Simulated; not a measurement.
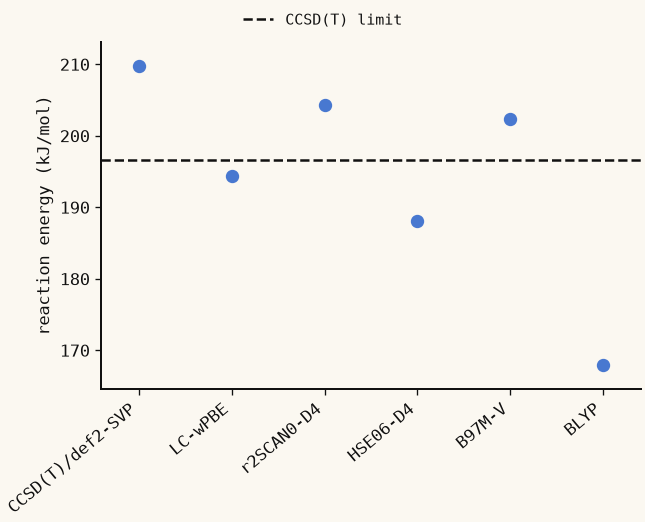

Electronic reaction energy of SiHSF₃ (F[Si](F)(F)S) + Si₂H₃SClF₂ (F[SiH](F)S[SiH2]Cl) → Si₂HF₅ (F[SiH](F)[Si](F)(F)F) + SiH₃S₂Cl (SS[SiH2]Cl) (SMILES in brackets) at several levels (functionals in def2-TZVPP unless a basis is named), isolated molecules at PBE0-D4 triple-zeta geometries, minima by their frequencies, no zero-point or thermal terms. The line is frozen-core CCSD(T) at the basis limit (MP2 extrapolated from triple and quadruple zeta, plus CCSD(T) less MP2 in a smaller set). No dispersion term is added to LC-wPBE and BLYP. The distance of CCSD(T)/def2-SVP to the limit includes basis error.

**Which level comes closest to the line (CCSD(T) limit), and which misses most?**

Closest LC-wPBE (194.4 kJ/mol), against 196.6 kJ/mol; farthest BLYP (167.9 kJ/mol).

**Give the values.**

```tsv
level	kJ/mol	less CCSD(T) limit
CCSD(T)/def2-SVP	209.8	13.2
LC-wPBE	194.4	−2.2
r2SCAN0-D4	204.3	7.7
HSE06-D4	188.1	−8.6
B97M-V	202.3	5.7
BLYP	167.9	−28.8
CCSD(T) limit	196.6	0.0
```

Caveats: one conformer of each flexible molecule.
